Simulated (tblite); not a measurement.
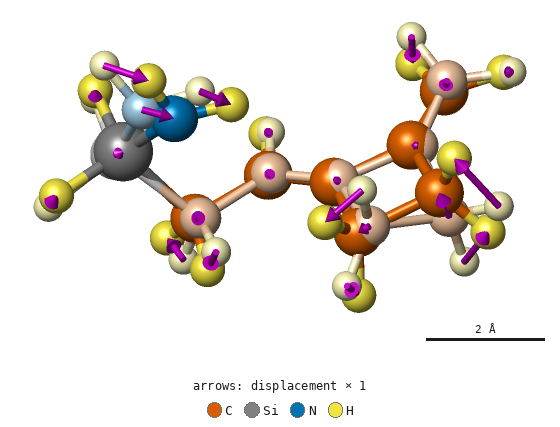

This is a relaxation of C$_{7}$H$_{13}$NSi. The starting structure is drawn faded, the final one solid; purple arrows show the displacements, at their true length. The two geometries are superimposed by the best rigid fit.

The picture is a ball-and-stick view, seen from a free direction.

Method: GFN2-xTB geometry optimisation, gas phase in tblite 0.8.0. 

> What happened in the run?

Over 119 geometry steps the energy falls by 13.8 kcal/mol. The largest move after the best rigid fit is that of an H atom, 1.31 Å. Largest moves by element: H 1.31 Å, C 0.64 Å, N 0.58 Å, Si 0.20 Å. Some distances before and after: N–Si 1.766 → 1.720 Å, C–Si 1.875 → 1.913 Å, C–C 1.509 → 1.544 Å, C–H 1.124 → 1.089 Å. Bond angles that change, for instance: H–C–H 117.3° → 108.6°, C–C–H 108.5° → 115.0°, C–C–H 122.6° → 116.5°. Among other motions, torsion angles change about C–C by about 30°, C–C by about 25°, C–C by about 25°.

Run time: the GFN2-xTB geometry optimisation behind this (22 atoms in its input) took 1.1 s of wall time on one thread of Arm Neoverse V1, with a peak memory of 0.18 GiB. The host was shared with other jobs, which can slow a run.
